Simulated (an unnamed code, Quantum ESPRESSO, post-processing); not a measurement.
# Thickness dependence of honeycomb GeSe, part 3 of 7

Aim: screening, gap and ionisation potential of honeycomb GeSe against the number of layers.

Quantum ESPRESSO 7.5; plane-wave DFT, PBE, SG15 norm-conserving pseudopotentials; geometry by the unnamed code with PAW datasets.

So far. Step 3 (Ground state, 1 layer: no field): The run needed 10 iterations to bring the estimated error under 1e-09 Ry. Step 6 (Potential by pp.x, 1 layer): The slope in the vacuum is 0.100 eV/Å for an applied 0.10 V/Å, as it should be.

## Step 7: Bands along a path, 1 layer: no field

The density is frozen and the levels are solved along a path.

n1.f0.bands.in

```
&control
  prefix = 'n1.f0.bands'
  outdir = './out'
  pseudo_dir = './pseudo'
  calculation = 'bands'
  tefield = .true.
  dipfield = .true.
/
&system
  ibrav = 0
  nat = 2
  ntyp = 2
  ecutwfc = 60
  ecutrho = 240
  occupations = 'smearing'
  smearing = 'fd'
  degauss = 0.004
  edir = 3
  emaxpos = 0.97
  eopreg = 0.04
  eamp = 0.0
  nbnd = 14
/
&electrons
  conv_thr = 1e-07
  mixing_beta = 0.4
  electron_maxstep = 120
  mixing_mode = 'local-TF'
/
ATOMIC_SPECIES
  Se  78.9710  Se_ONCV_PBE-1.2.upf
  Ge  72.6300  Ge_ONCV_PBE-1.2.upf
CELL_PARAMETERS angstrom
  3.67023076241959 0.00000000000000 -0.00000000000000
  -1.83511538120980 3.17851307800650 -0.00000000000000
  -0.00000000000000 -0.00000000000000 18.45000000000000
ATOMIC_POSITIONS crystal
  Se  0.666666666667 0.333333333333 0.460907443131
  Ge  0.333333333333 0.666666666667 0.539092556869
K_POINTS crystal_b
4
  0.0000000000 0.0000000000 0.0000000000 12
  0.5000000000 0.0000000000 0.0000000000 12
  0.3333333333 0.3333333333 0.0000000000 12
  0.0000000000 0.0000000000 0.0000000000 1
```

Started as:

```
$ cp -r out/n1.f0.save out/n1.f0.bands.save
$ cp out/n1.f0.xml out/n1.f0.bands.xml
$ OMP_NUM_THREADS=1 mpirun -n 4 pw.x -nk 4 -in n1.f0.bands.in > n1.f0.bands.out
```

Log:

```text
[banner, memory and clock lines left out]
Program PWSCF v.7.5 starts

          URL

     Presently no symmetry can be used with electric field

     Atomic positions and unit cell read from directory:
     ./out/n1.f0.bands.save/

     G-vector sticks info

     bravais-lattice index     =            0
     lattice parameter (alat)  =       6.9357  a.u.
     unit-cell volume          =    1452.4806 (a.u.)^3
     number of atoms/cell      =            2
     number of atomic types    =            2
     number of electrons       =        20.00
     number of Kohn-Sham states=           14
     kinetic-energy cutoff     =      60.0000  Ry
     charge density cutoff     =     240.0000  Ry
     Exchange-correlation= PBE
                           (   1   4   3   4   0   0   0)

     celldm(1)=   6.935731  celldm(2)=   0.000000  celldm(3)=   0.000000
     celldm(4)=   0.000000  celldm(5)=   0.000000  celldm(6)=   0.000000

     crystal axes: (cart. coord. in units of alat)
               a(1) = (   1.000000   0.000000  -0.000000 )
               a(2) = (  -0.500000   0.866025  -0.000000 )
               a(3) = (  -0.000000  -0.000000   5.026932 )

     reciprocal axes: (cart. coord. in units 2 pi/alat)
               b(1) = (  1.000000  0.577350  0.000000 )
               b(2) = (  0.000000  1.154701  0.000000 )
               b(3) = (  0.000000  0.000000  0.198928 )

     PseudoPot. # 1 for Se read from file:
     ./pseudo/Se_ONCV_PBE-1.2.upf
     Pseudo is Norm-conserving, Zval =  6.0
     Generated using ONCVPSP code by D. R. Hamann
     Using radial grid of  602 points,  6 beta functions with:
                l(1) =   0
                l(2) =   0
                l(3) =   1
                l(4) =   1
                l(5) =   2
                l(6) =   2

     PseudoPot. # 2 for Ge read from file:
     ./pseudo/Ge_ONCV_PBE-1.2.upf
     Pseudo is Norm-conserving, Zval = 14.0
     Generated using ONCVPSP code by D. R. Hamann
     Using radial grid of  602 points,  6 beta functions with:
                l(1) =   0
                l(2) =   0
                l(3) =   1
                l(4) =   1
                l(5) =   2
                l(6) =   2

     atomic species   valence    mass     pseudopotential
     Se                6.00    78.97100     Se( 1.00)
     Ge               14.00    72.63000     Ge( 1.00)

     No symmetry found

   Cartesian axes

     site n.     atom                  positions (alat units)
         1        Se     tau(   1) = (   0.5000000   0.2886751   2.3169503  )
         2        Ge     tau(   2) = (  -0.0000000   0.5773503   2.7099816  )

     number of k points=    37  Fermi-Dirac smearing, width (Ry)=  0.0040
                       cart. coord. in units 2pi/alat
        k(    1) = (   0.0000000   0.0000000   0.0000000), wk =   0.0540541
        k(    2) = (   0.0416667   0.0240563   0.0000000), wk =   0.0540541
        k(    3) = (   0.0833333   0.0481125   0.0000000), wk =   0.0540541
        k(    4) = (   0.1250000   0.0721688   0.0000000), wk =   0.0540541
        k(    5) = (   0.1666667   0.0962250   0.0000000), wk =   0.0540541
        k(    6) = (   0.2083333   0.1202813   0.0000000), wk =   0.0540541
        k(    7) = (   0.2500000   0.1443376   0.0000000), wk =   0.0540541
        k(    8) = (   0.2916667   0.1683938   0.0000000), wk =   0.0540541
        k(    9) = (   0.3333333   0.1924501   0.0000000), wk =   0.0540541
        k(   10) = (   0.3750000   0.2165064   0.0000000), wk =   0.0540541
        k(   11) = (   0.4166667   0.2405626   0.0000000), wk =   0.0540541
        k(   12) = (   0.4583333   0.2646189   0.0000000), wk =   0.0540541
        k(   13) = (   0.5000000   0.2886751   0.0000000), wk =   0.0540541
        k(   14) = (   0.4861111   0.3127314   0.0000000), wk =   0.0540541
        k(   15) = (   0.4722222   0.3367877   0.0000000), wk =   0.0540541
        k(   16) = (   0.4583333   0.3608439   0.0000000), wk =   0.0540541
        k(   17) = (   0.4444444   0.3849002   0.0000000), wk =   0.0540541
        k(   18) = (   0.4305556   0.4089564   0.0000000), wk =   0.0540541
        k(   19) = (   0.4166667   0.4330127   0.0000000), wk =   0.0540541
        k(   20) = (   0.4027778   0.4570690   0.0000000), wk =   0.0540541
        k(   21) = (   0.3888889   0.4811252   0.0000000), wk =   0.0540541
        k(   22) = (   0.3750000   0.5051815   0.0000000), wk =   0.0540541
        k(   23) = (   0.3611111   0.5292377   0.0000000), wk =   0.0540541
        k(   24) = (   0.3472222   0.5532940   0.0000000), wk =   0.0540541
        k(   25) = (   0.3333333   0.5773503   0.0000000), wk =   0.0540541
        k(   26) = (   0.3055556   0.5292377   0.0000000), wk =   0.0540541
        k(   27) = (   0.2777778   0.4811252   0.0000000), wk =   0.0540541
        k(   28) = (   0.2500000   0.4330127   0.0000000), wk =   0.0540541
        k(   29) = (   0.2222222   0.3849002   0.0000000), wk =   0.0540541
        k(   30) = (   0.1944444   0.3367877   0.0000000), wk =   0.0540541
        k(   31) = (   0.1666667   0.2886751   0.0000000), wk =   0.0540541
        k(   32) = (   0.1388889   0.2405626   0.0000000), wk =   0.0540541
        k(   33) = (   0.1111111   0.1924501   0.0000000), wk =   0.0540541
        k(   34) = (   0.0833333   0.1443376   0.0000000), wk =   0.0540541
        k(   35) = (   0.0555556   0.0962250   0.0000000), wk =   0.0540541
        k(   36) = (   0.0277778   0.0481125   0.0000000), wk =   0.0540541
        k(   37) = (   0.0000000   0.0000000   0.0000000), wk =   0.0540541

     Dense  grid:    91095 G-vectors     FFT dimensions: (  36,  36, 180)

     The potential is recalculated from file :
     ./out/n1.f0.bands.save/charge-density

     Adding external electric field

     Computed dipole along edir(3) :
        Dipole                0.0571 Ry au,          0.1452 Debye
        Dipole field          0.0005 Ry au,

        Potential amp.       -0.0331 Ry
        Total length         33.4708 bohr

     Starting wfcs are random

     Band Structure Calculation
     Davidson diagonalization with overlap

     ethr =  5.00E-10,  avg # of iterations = 53.1

     End of band structure calculation

          k = 0.0000 0.0000 0.0000 ( 11479 PWs)   bands (ev):

   -26.5944 -26.5944 -26.5074 -26.5074 -26.4826 -16.2079  -9.2257  -3.1471
    -2.9837  -2.9837  -0.4188   1.6883   1.6883   2.4020

          k = 0.0417 0.0241 0.0000 ( 11463 PWs)   bands (ev):

   -26.5945 -26.5942 -26.5076 -26.5074 -26.4824 -16.1902  -9.2203  -3.2619
    -3.0363  -3.0183  -0.2744   1.6106   1.7210   2.4324

          k = 0.0833 0.0481 0.0000 ( 11463 PWs)   bands (ev):

   -26.5947 -26.5935 -26.5081 -26.5075 -26.4820 -16.1376  -9.2060  -3.6644
    -3.1161  -3.0326   0.0191   1.4497   1.8095   2.5240

          k = 0.1250 0.0722 0.0000 ( 11437 PWs)   bands (ev):

   -26.5950 -26.5924 -26.5089 -26.5077 -26.4814 -16.0513  -9.1893  -4.1800
    -3.2616  -2.9993   0.1839   1.3938   1.9294   2.6732

          k = 0.1667 0.0962 0.0000 ( 11447 PWs)   bands (ev):

   -26.5954 -26.5910 -26.5100 -26.5079 -26.4805 -15.9335  -9.1816  -4.7007
    -3.4360  -2.9628   0.0675   1.5466   2.0507   2.8629

          k = 0.2083 0.1203 0.0000 ( 11425 PWs)   bands (ev):

   -26.5958 -26.5893 -26.5112 -26.5082 -26.4796 -15.7878  -9.2000  -5.1679
    -3.6216  -2.9437  -0.1791   1.7280   2.1486   3.0610

          k = 0.2500 0.1443 0.0000 ( 11411 PWs)   bands (ev):

   -26.5963 -26.5876 -26.5125 -26.5084 -26.4785 -15.6194  -9.2639  -5.5395
    -3.8040  -2.9673  -0.4126   1.7825   2.2106   3.2627

          k = 0.2917 0.1684 0.0000 ( 11415 PWs)   bands (ev):

   -26.5969 -26.5858 -26.5138 -26.5087 -26.4775 -15.4356  -9.3870  -5.7876
    -3.9724  -3.0574  -0.5672   1.6819   2.2371   3.5144

          k = 0.3333 0.1925 0.0000 ( 11395 PWs)   bands (ev):

   -26.5974 -26.5841 -26.5150 -26.5089 -26.4765 -15.2471  -9.5646  -5.9069
    -4.1188  -3.2195  -0.6227   1.4882   2.2370   3.8229

          k = 0.3750 0.2165 0.0000 ( 11391 PWs)   bands (ev):

   -26.5978 -26.5827 -26.5160 -26.5092 -26.4757 -15.0682  -9.7694  -5.9185
    -4.2377  -3.4303  -0.5955   1.2725   2.2223   4.0508

          k = 0.4167 0.2406 0.0000 ( 11372 PWs)   bands (ev):

   -26.5982 -26.5816 -26.5168 -26.5093 -26.4750 -14.9173  -9.9601  -5.8634
    -4.3250  -3.6454  -0.5236   1.0819   2.2038   4.0305

          k = 0.4583 0.2646 0.0000 ( 11372 PWs)   bands (ev):

   -26.5984 -26.5809 -26.5173 -26.5094 -26.4746 -14.8150 -10.0952  -5.7941
    -4.3784  -3.8110  -0.4519   0.9487   2.1894   3.9563

          k = 0.5000 0.2887 0.0000 ( 11342 PWs)   bands (ev):

   -26.5985 -26.5807 -26.5174 -26.5095 -26.4745 -14.7785 -10.1440  -5.7628
    -4.3964  -3.8744  -0.4218   0.9001   2.1841   3.9241

          k = 0.4861 0.3127 0.0000 ( 11364 PWs)   bands (ev):

   -26.5984 -26.5807 -26.5174 -26.5095 -26.4744 -14.7753 -10.1423  -5.7644
    -4.4388  -3.8630  -0.3836   0.9114   2.1534   3.9378

          k = 0.4722 0.3368 0.0000 ( 11366 PWs)   bands (ev):

   -26.5981 -26.5809 -26.5173 -26.5096 -26.4744 -14.7658 -10.1371  -5.7707
    -4.5491  -3.8376  -0.2811   0.9486   2.0689   3.9792

          k = 0.4583 0.3608 0.0000 ( 11354 PWs)   bands (ev):

   -26.5977 -26.5812 -26.5172 -26.5098 -26.4744 -14.7503 -10.1292  -5.7871
    -4.6934  -3.8105  -0.1484   1.0219   1.9512   4.0492

          k = 0.4444 0.3849 0.0000 ( 11366 PWs)   bands (ev):

   -26.5972 -26.5817 -26.5171 -26.5101 -26.4743 -14.7296 -10.1192  -5.8232
    -4.8382  -3.7868  -0.0320   1.1458   1.8264   4.1507

          k = 0.4306 0.4090 0.0000 ( 11348 PWs)   bands (ev):

   -26.5965 -26.5822 -26.5169 -26.5104 -26.4742 -14.7045 -10.1084  -5.8898
    -4.9540  -3.7681   0.0287   1.3249   1.7211   4.2883

          k = 0.4167 0.4330 0.0000 ( 11352 PWs)   bands (ev):

   -26.5957 -26.5828 -26.5167 -26.5108 -26.4742 -14.6762 -10.0981  -5.9906
    -5.0234  -3.7554   0.0226   1.5209   1.6738   4.4686

          k = 0.4028 0.4571 0.0000 ( 11350 PWs)   bands (ev):

   -26.5949 -26.5834 -26.5164 -26.5112 -26.4741 -14.6462 -10.0897  -6.1145
    -5.0473  -3.7499  -0.0354   1.5700   1.8205   4.6977

          k = 0.3889 0.4811 0.0000 ( 11354 PWs)   bands (ev):

   -26.5941 -26.5841 -26.5162 -26.5116 -26.4740 -14.6163 -10.0844  -6.2423
    -5.0383  -3.7524  -0.1204   1.5728   2.0229   4.9783

          k = 0.3750 0.5052 0.0000 ( 11366 PWs)   bands (ev):

   -26.5933 -26.5847 -26.5159 -26.5120 -26.4739 -14.5888 -10.0826  -6.3564
    -5.0105  -3.7630  -0.2091   1.5917   2.1854   5.3025

          k = 0.3611 0.5292 0.0000 ( 11376 PWs)   bands (ev):

   -26.5927 -26.5853 -26.5157 -26.5123 -26.4738 -14.5659 -10.0840  -6.4446
    -4.9764  -3.7794  -0.2837   1.6208   2.2922   5.6289

          k = 0.3472 0.5533 0.0000 ( 11376 PWs)   bands (ev):

   -26.5923 -26.5856 -26.5156 -26.5125 -26.4738 -14.5503 -10.0870  -6.4997
    -4.9475  -3.7960  -0.3325   1.6485   2.3449   5.6690

          k = 0.3333 0.5774 0.0000 ( 11382 PWs)   bands (ev):

   -26.5921 -26.5857 -26.5156 -26.5126 -26.4738 -14.5446 -10.0888  -6.5183
    -4.9355  -3.8038  -0.3494   1.6612   2.3578   5.6481

          k = 0.3056 0.5292 0.0000 ( 11364 PWs)   bands (ev):

   -26.5926 -26.5854 -26.5157 -26.5123 -26.4739 -14.5717 -10.0736  -6.4457
    -4.9961  -3.7566  -0.2839   1.5864   2.3493   5.7042

          k = 0.2778 0.4811 0.0000 ( 11366 PWs)   bands (ev):

   -26.5936 -26.5848 -26.5158 -26.5117 -26.4741 -14.6597 -10.0091  -6.2412
    -5.1646  -3.6117  -0.1098   1.3755   2.3638   5.4237

          k = 0.2500 0.4330 0.0000 ( 11393 PWs)   bands (ev):

   -26.5945 -26.5845 -26.5157 -26.5111 -26.4747 -14.8074  -9.8821  -5.9310
    -5.3726  -3.4117   0.1116   1.1499   2.3618   4.8691

          k = 0.2222 0.3849 0.0000 ( 11403 PWs)   bands (ev):

   -26.5952 -26.5848 -26.5153 -26.5103 -26.4754 -15.0012  -9.7046  -5.5650
    -5.5231  -3.2088   0.2597   1.0740   2.3063   4.3729

          k = 0.1944 0.3368 0.0000 ( 11411 PWs)   bands (ev):

   -26.5957 -26.5856 -26.5145 -26.5097 -26.4764 -15.2206  -9.5105  -5.6250
    -5.0996  -3.0438   0.2555   1.2225   2.2091   3.9478

          k = 0.1667 0.2887 0.0000 ( 11411 PWs)   bands (ev):

   -26.5958 -26.5869 -26.5133 -26.5091 -26.4775 -15.4453  -9.3426  -5.5570
    -4.6352  -2.9426   0.2236   1.4075   2.1241   3.5910

          k = 0.1389 0.2406 0.0000 ( 11437 PWs)   bands (ev):

   -26.5957 -26.5885 -26.5120 -26.5086 -26.4788 -15.6580  -9.2328  -5.3174
    -4.1779  -2.9098   0.2501   1.4374   2.1129   3.2937

          k = 0.1111 0.1925 0.0000 ( 11431 PWs)   bands (ev):

   -26.5954 -26.5902 -26.5107 -26.5082 -26.4800 -15.8461  -9.1858  -4.9137
    -3.7625  -2.9293   0.3263   1.3323   2.1017   3.0286

          k = 0.0833 0.1443 0.0000 ( 11447 PWs)   bands (ev):

   -26.5951 -26.5919 -26.5094 -26.5078 -26.4810 -16.0003  -9.1832  -4.3872
    -3.4215  -2.9749   0.3403   1.2614   2.0031   2.7749

          k = 0.0556 0.0962 0.0000 ( 11445 PWs)   bands (ev):

   -26.5947 -26.5932 -26.5083 -26.5076 -26.4818 -16.1144  -9.2006  -3.8082
    -3.1758  -3.0213   0.1231   1.3775   1.8534   2.5677

          k = 0.0278 0.0481 0.0000 ( 11451 PWs)   bands (ev):

   -26.5945 -26.5941 -26.5076 -26.5075 -26.4824 -16.1843  -9.2185  -3.3083
    -3.0403  -3.0303  -0.2319   1.5862   1.7323   2.4426

          k = 0.0000 0.0000 0.0000 ( 11479 PWs)   bands (ev):

   -26.5944 -26.5944 -26.5074 -26.5074 -26.4826 -16.2079  -9.2257  -3.1471
    -2.9837  -2.9837  -0.4188   1.6883   1.6883   2.4020

     XML data file, pseudopotentials, collected wavefunctions

```

Read from the output:

* dipole along the normal: 0.03023 e·Å
* valence top, on the run's zero: -2.910 eV
* conduction bottom, on the run's zero: -0.6227 eV
* gap by band count: 2.287 eV

Band numbers count within the set of bands kept for display. The electronic bands at the labelled points (eV, zero at the highest filled level of the SCF mesh; v1 is the highest filled band, c1 the lowest empty one):

| point | v4 | v3 | v2 | v1 | c1 | c2 | c3 | c4 |
| --- | --- | --- | --- | --- | --- | --- | --- | --- |
| Γ | -6.31 | -0.23 | -0.06 | -0.06 | 2.50 | 4.61 | 4.61 | 5.32 |
| M | -7.22 | -2.84 | -1.48 | -0.95 | 2.50 | 3.82 | 5.10 | 6.84 |
| K | -7.17 | -3.60 | -2.02 | -0.88 | 2.57 | 4.58 | 5.28 | 8.57 |
| Γ | -6.31 | -0.23 | -0.06 | -0.06 | 2.50 | 4.61 | 4.61 | 5.32 |

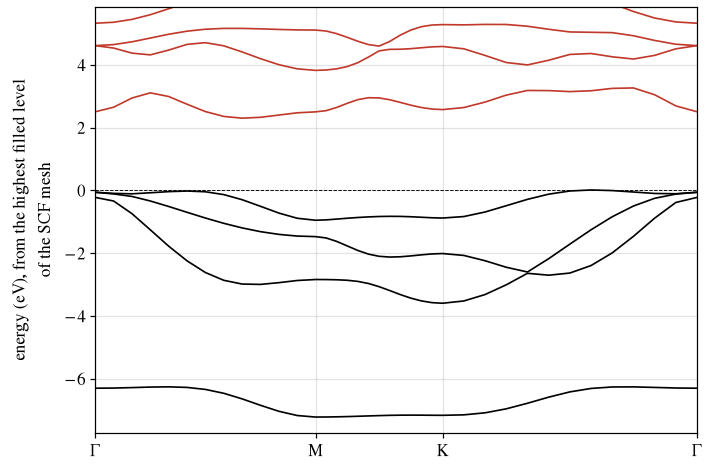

Electronic bands along the path; lines of filled and empty bands in two colours.

Along this path the valence top lies between K and Γ and the conduction bottom between Γ and M.

## Step 8: Polarisability from the dipole between 0 and 0.1 V/A, 1 layer

Numbers from this step:

```
change of slope in the vacuum : 0.09998 eV/Å
polarisability a cell         : 3.694 Å³
sheet polarisability 4πα/A    : 3.979 Å
```

Table of change of the potential energy, second field less first by z:

| z (Å) | change of the potential energy, second field less first (eV) |
| --- | --- |
| 0 | -0.371 |
| 1 | -0.633 |
| 2 | -0.533 |
| 3 | -0.433 |
| 4 | -0.333 |
| 5 | -0.233 |
| 6 | -0.135 |
| 7 | -0.0486 |
| 8 | -0.00500 |
| 9 | 6.1e-4 |
| 10 | 7.0e-4 |
| 11 | 0.0161 |
| 12 | 0.0784 |
| 13 | 0.171 |
| 14 | 0.269 |
| 15 | 0.369 |
| 16 | 0.469 |
| 17 | 0.569 |
| 18 | 0.466 |

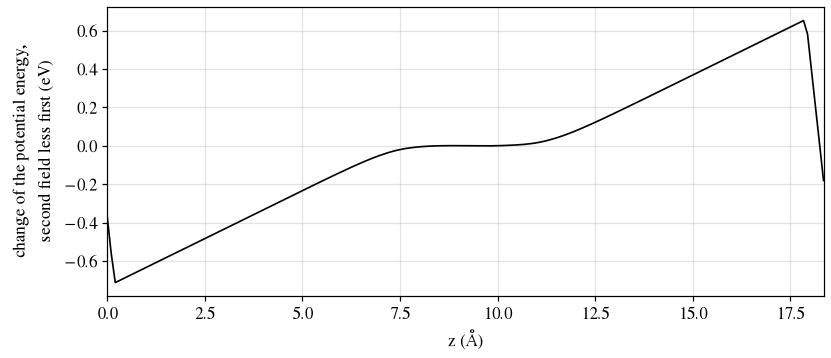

Change of the potential energy, second field less first against z.

(Continued in part 4 of 7.)

[Logs are printed without paths, hosts, clocks, repeated set-up lines and the standing remarks that a program may print on its own settings, such as how far it seeks lower states.]

[Hosts, paths, dates, database ids (printed as entryN), source tags and the programs' standing remarks are cut or masked in the printed files.]

[Maps of the electrostatic potential energy from the unnamed code leave out the sawtooth potential of an applied field or a dipole correction, so their vacuum need not be flat; planar profiles and work functions include it.]
